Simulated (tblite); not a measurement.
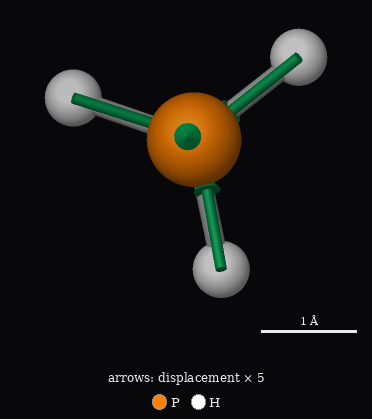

This is a relaxation of PH₃. The starting structure is drawn; green arrows show the displacements, 5 times their true length. The two geometries are superimposed by the best rigid fit.

Style: ball-and-stick. Shown face on.

Theory: GFN2-xTB geometry optimisation, gas phase (tblite). 

**What happened in the run?**

Over 10 geometry steps the energy falls by 93.7 kJ/mol. The largest move after the best rigid fit is that of an H atom, 0.25 Å. By element the largest moves are H 0.25 Å, P 0.24 Å. Among the contacts that change: H–P 1.456 → 1.387 Å. Bond angles that change, for instance: H–P–H 112.1° → 92.3°, H–P–H 111.0° → 92.3°, H–P–H 110.2° → 92.3°.

Time and hardware: the GFN2-xTB geometry optimisation behind this (4 atoms in its input) took 0.01 s on one thread of Arm Neoverse V2, with a peak memory of 0.18 GiB. The host was shared, so the time is rough.
